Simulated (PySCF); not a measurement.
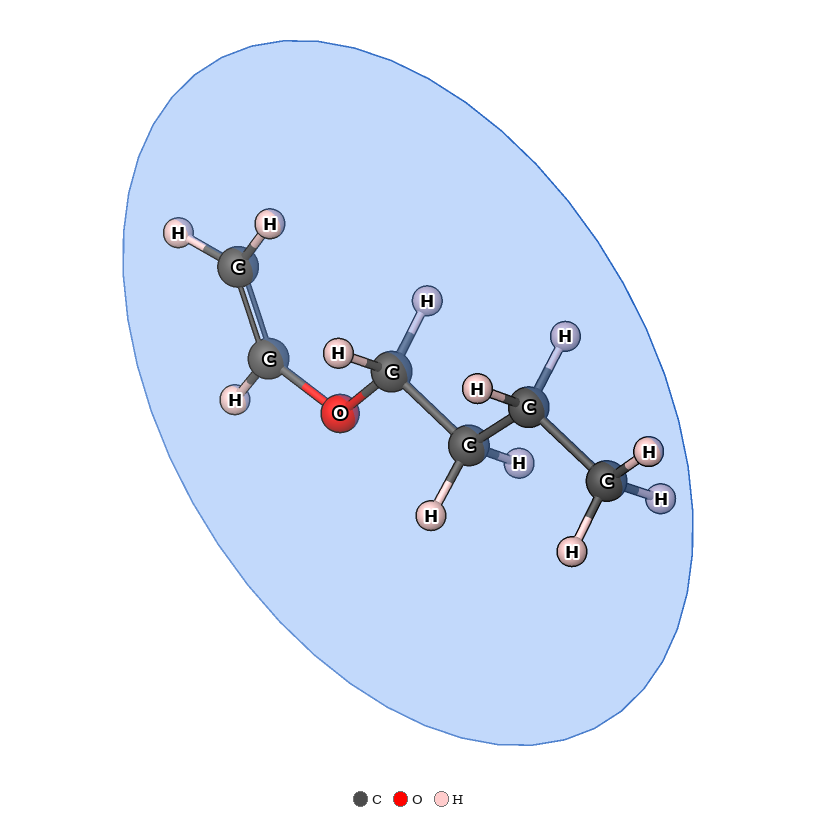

All proper rotation axes (lines) and mirror planes (discs) of the structure are drawn in. Depth is shown by fading: the farther an atom, the more it takes the colour of the background. The geometry was computed by an optimisation with PBE0-D3(BJ)/def2-SVP. No frequency run is at hand to confirm it as a minimum.

**Name the symmetry elements and the point group.**

It has 1 mirror plane. Point group Cs. The group has 2 operations. The geometry is achiral, and symmetry allows a dipole moment.

Timing: the PBE0-D3(BJ)/def2-SVP geometry optimisation behind this (19 atoms in its input) needed 56 s on one thread (processor not recorded).
